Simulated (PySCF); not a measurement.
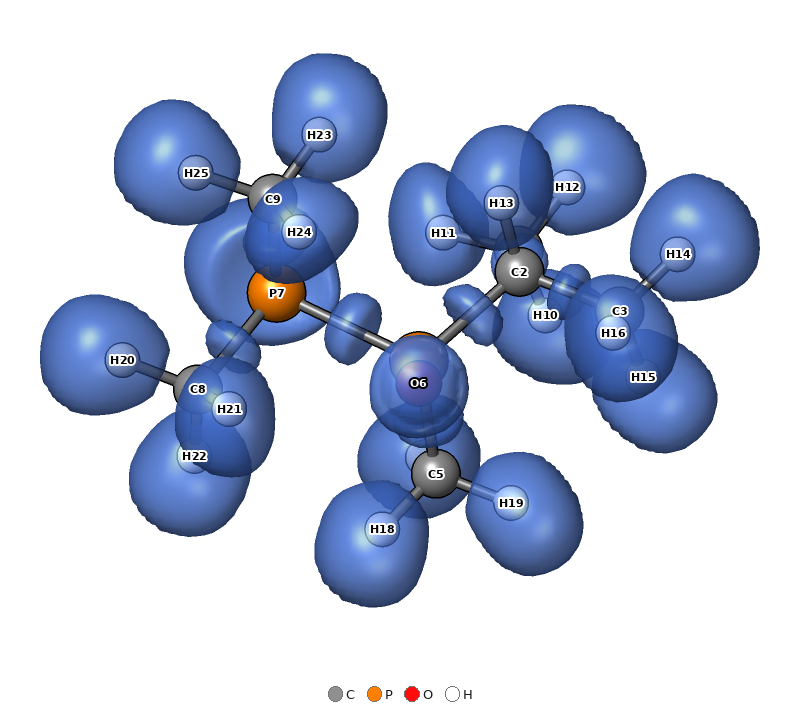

Figure. C₆H₁₆OP₂. Isosurface of the electron localisation function at 0.85 (blue), seen at a tilt. Only the valence region is drawn (cores and ρ < 0.01 e/Å³ removed).

Geometry: GFN2-xTB.

Method: PBE0/pcSseg-1, SCF density, gas phase, non-relativistic (PySCF 2.14.0).

Input

```
{"job": {"kind": "nmr", "xc": "PBE0", "basis": "pcSseg-1"}, "charge": 0, "multiplicity": 1}
C     -1.631167    -0.753415    -1.456975
C     -1.407051    -0.706407     0.044530
C     -2.651748    -0.308074     0.823256
P     -0.015336     0.436374     0.500571
C     -0.414523     2.073572    -0.233357
O      0.211632     0.506689     1.957105
P      1.751647    -0.284578    -0.643046
C      2.904322     0.894683     0.193557
C      2.028804    -1.733997     0.470801
H     -2.076998     0.175118    -1.807276
H     -0.684711    -0.903920    -1.976372
H     -2.301899    -1.571475    -1.715074
H     -1.072772    -1.690050     0.399081
H     -3.423482    -1.071114     0.732187
H     -3.055919     0.632363     0.452468
H     -2.402284    -0.186156     1.875882
H     -0.408403     2.031889    -1.317964
H      0.340773     2.774711     0.115844
H     -1.385012     2.401807     0.132356
H      3.923070     0.522228     0.093112
H      2.646736     0.987035     1.249122
H      2.845650     1.869647    -0.288066
H      1.380019    -2.557116     0.174853
H      1.824066    -1.455258     1.505102
H      3.063650    -2.060413     0.374096
```

Command:

```sh
OMP_NUM_THREADS=1 python probes_run.py task.json out
```

Question: Where are the electrons localised?

Answer: At this value the surface marks out two regions between bonded C–C atoms (shared pairs), four regions between bonded C–P atoms (shared pairs), one region between bonded P–P atoms (shared pairs), 16 regions around hydrogen nuclei, one lobe on O, pointing away from the bonds (lone pairs, which may merge into one lobe) and one lobe on P, pointing away from the bonds (lone pairs).

Values along some short contacts:
P–O (1.48 Å): the ELF peaks at about 0.85 between the atoms, as expected for a polar covalent bond. C–C (1.52 Å): the ELF peaks at about 0.95 between the atoms; localised, covalent bonding.

Cost: the PBE0/pcSseg-1 NMR shielding run behind this (25 atoms in its input) took 3.3 min of wall time on one thread (processor not recorded).
